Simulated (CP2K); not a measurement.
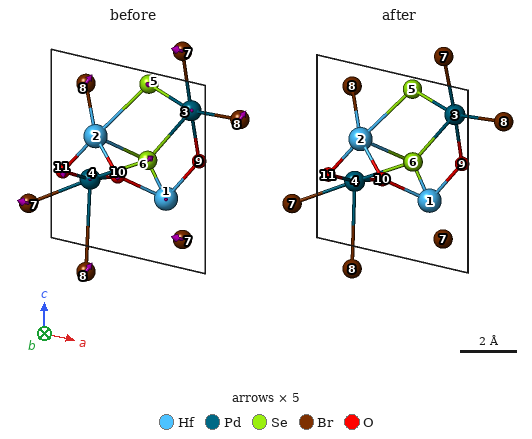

The structure of solid Hf2Pd2Se2Br2O3 (a generated structure, set up in P1) before (left) and after (right) a relaxation, at one scale. The purple arrows give the displacements (the part carried along by the change of the cell is left out), 5 times their true length.

Style: ball-and-stick. Shown: the cell of the calculation, along the b axis.

The run lets cell and atoms move.

All numbers below come from CP2K, Kohn-Sham DFT of a periodic cell, PBE, GTH-PBE with UZH-TZVP basis.

Input file:
```
&GLOBAL
  PROJECT hf2pd2se2br2o3_vcrelax
  RUN_TYPE CELL_OPT
  PRINT_LEVEL LOW
&END GLOBAL
&FORCE_EVAL
  METHOD QS
  STRESS_TENSOR ANALYTICAL
  &DFT
    BASIS_SET_FILE_NAME BASIS_MOLOPT_UZH
    POTENTIAL_FILE_NAME POTENTIAL_UZH
    &MGRID
      CUTOFF 600
      REL_CUTOFF 60
      NGRIDS 5
    &END MGRID
    &QS
      METHOD GPW
      EPS_DEFAULT 1.0E-10
      EXTRAPOLATION USE_PREV_P
    &END QS
    &KPOINTS
      SCHEME MONKHORST-PACK 4 4 3
      GAMMA_CENTERED T
    &END KPOINTS
    &SCF
      SCF_GUESS ATOMIC
      EPS_SCF 1.0E-6
      MAX_SCF 100
      ADDED_MOS 40
      CHOLESKY OFF
      EPS_EIGVAL 1.0E-7
      &DIAGONALIZATION ON
        ALGORITHM STANDARD
      &END DIAGONALIZATION
      &MIXING ON
        METHOD BROYDEN_MIXING
        ALPHA 0.4
        BETA 1.5
        NBUFFER 8
      &END MIXING
      &SMEAR ON
        METHOD FERMI_DIRAC
        ELECTRONIC_TEMPERATURE 300.56
      &END SMEAR
    &END SCF
    &XC
      &XC_FUNCTIONAL PBE
      &END XC_FUNCTIONAL
    &END XC
    &PRINT
      &KPOINTS ON
      &END KPOINTS
      &MULLIKEN ON
        &EACH
          CELL_OPT 0
        &END EACH
        ADD_LAST NUMERIC
      &END MULLIKEN
      &MO ON
        ENERGIES T
        OCCUPATION_NUMBERS T
        &EACH
          QS_SCF 0
          CELL_OPT 0
        &END EACH
        ADD_LAST NUMERIC
      &END MO
    &END PRINT
  &END DFT
  &SUBSYS
    &CELL
      A 5.7606928452 0.0000000000 0.0000000000
      B -0.5224826828 5.8471901151 0.0000000000
      C -1.4884463787 -0.8866333670 6.6503693678
      PERIODIC XYZ
    &END CELL
    &COORD
      SCALED
      Hf  0.7454000000 0.3960200000 0.3498900000
      Hf  0.2876300000 0.4532200000 0.5940100000
      Pd  0.9085400000 0.1329400000 0.8484900000
      Pd  0.2524900000 0.9032300000 0.3587400000
      Se  0.6346900000 0.4035500000 0.9371600000
      Se  0.6259700000 0.7817400000 0.5302300000
      Br  0.8527300000 0.9908900000 0.1535500000
      Br  0.2252600000 0.8208400000 0.8622300000
      O   0.9604000000 0.2892500000 0.5902600000
      O   0.4323300000 0.2452400000 0.4086400000
      O   0.0745700000 0.5830800000 0.3668200000
    &END COORD
    &KIND Hf
      BASIS_SET TZVP-MOLOPT-PBE-GTH-q12
      POTENTIAL GTH-PBE-q12
    &END KIND
    &KIND Pd
      BASIS_SET TZVP-MOLOPT-PBE-GTH-q18
      POTENTIAL GTH-PBE-q18
    &END KIND
    &KIND Se
      BASIS_SET TZVP-MOLOPT-PBE-GTH-q6
      POTENTIAL GTH-PBE-q6
    &END KIND
    &KIND Br
      BASIS_SET TZVP-MOLOPT-PBE-GTH-q7
      POTENTIAL GTH-PBE-q7
    &END KIND
    &KIND O
      BASIS_SET TZVP-MOLOPT-PBE-GTH-q6
      POTENTIAL GTH-PBE-q6
    &END KIND
    &PRINT
      &ATOMIC_COORDINATES ON
      &END ATOMIC_COORDINATES
      &CELL ON
      &END CELL
    &END PRINT
  &END SUBSYS
  &PRINT
    &FORCES ON
    &END FORCES
    &STRESS_TENSOR ON
    &END STRESS_TENSOR
  &END PRINT
&END FORCE_EVAL
&MOTION
  &CELL_OPT
    OPTIMIZER BFGS
    MAX_ITER 40
    MAX_FORCE [eV*angstrom^-1] 0.03
    RMS_FORCE [eV*angstrom^-1] 0.03
    MAX_DR 1.0E-2
    RMS_DR 1.0E-2
    EXTERNAL_PRESSURE [bar] 50000.0
    PRESSURE_TOLERANCE [bar] 300
    KEEP_SPACE_GROUP T
  &END CELL_OPT
  &PRINT
    &TRAJECTORY ON
    &END TRAJECTORY
    &CELL ON
    &END CELL
    &FORCES ON
    &END FORCES
    &STRESS ON
    &END STRESS
    &RESTART OFF
    &END RESTART
    &RESTART_HISTORY OFF
    &END RESTART_HISTORY
  &END PRINT
&END MOTION
```

Launched with:
```bash
OMP_NUM_THREADS=1 mpirun -n 6 cp2k.psmp -i hf2pd2se2br2o3_vcrelax.inp -o hf2pd2se2br2o3_vcrelax.out
```

Question: Describe what moved and what it gained.

Answer: Over 25 geometry steps the energy rises by 15.6 meV per atom. With the target pressure of 5 GPa, the enthalpy E + pV changes by −26.2 meV per atom. Largest force component: 0.48 eV/Å at the start, 0.027 eV/Å at the end. Br7 moves most relative to the cell: 0.11 Å roughly along [−1 −1 0]. By element the largest moves are Br 0.11 Å, Se 0.06 Å, O 0.06 Å, Hf 0.02 Å, Pd 0.02 Å. The drawn cell changes as follows: a 5.761 → 5.651 Å (−1.9 %), b 5.870 → 5.764 Å (−1.8 %), c 6.872 → 6.680 Å (−2.8 %), α 96.3° → 97.1°, β 102.5° → 102.4°, γ 95.1° → 95.3°; the volume changes by −6.6 %. Among the contacts that change: Pd4–Br8 3.361 → 3.175 Å, Pd3–Se6 2.926 → 2.775 Å, Hf2–Se5 2.803 → 2.713 Å, Hf1–Se5 2.775 → 2.696 Å. Among the angles between lasting bonds that change: Pd3–Br7–Pd4 109.9° → 105.8°, Hf1–Br7–Pd3 98.7° → 95.6°, Hf2–Br8–Pd3 134.2° → 131.3°. The space group stays P1 (No. 1).

Timing: the PBE cell relaxation behind this (11 atoms in its input) needed 11 min on 6 MPI ranks of Arm Neoverse V1. The host was shared with other jobs.
